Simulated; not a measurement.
```xyz
4
charge 0, multiplicity 1
B    -2.1659   -0.0936    0.4755
C    -0.9851   -0.8029    0.0455
Se   -0.0414   -1.0083   -1.4107
H     1.1528   -0.1505   -1.1263
```

Work out the structure from the coordinates.

It has 4 atoms: 1 carbon, 1 hydrogen, 1 boron and 1 selenium (CHBSe). The point group is C1. Coordination: 1 C bent; 1 Se bent.

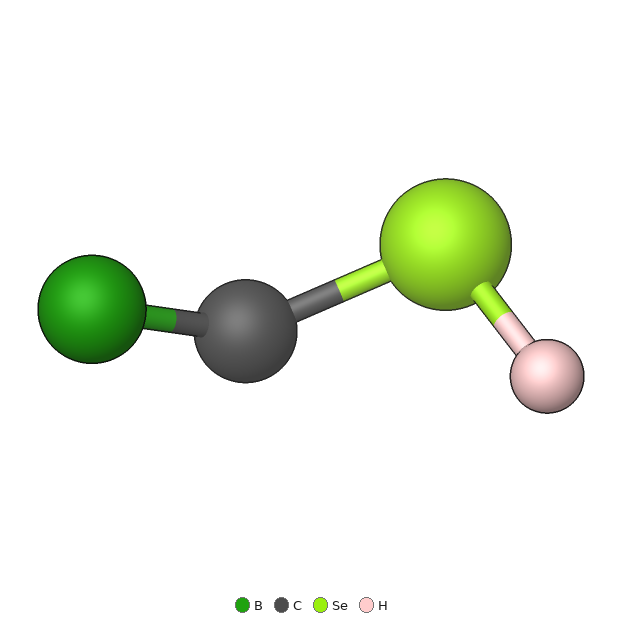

Source: calculation with the program.

Timing: the wB97M-V/def2-TZVPP run behind this (4 atoms in its input) took 6.5 s of wall time on 2 threads of Arm Neoverse V1. The host was shared, and the program was a development build.
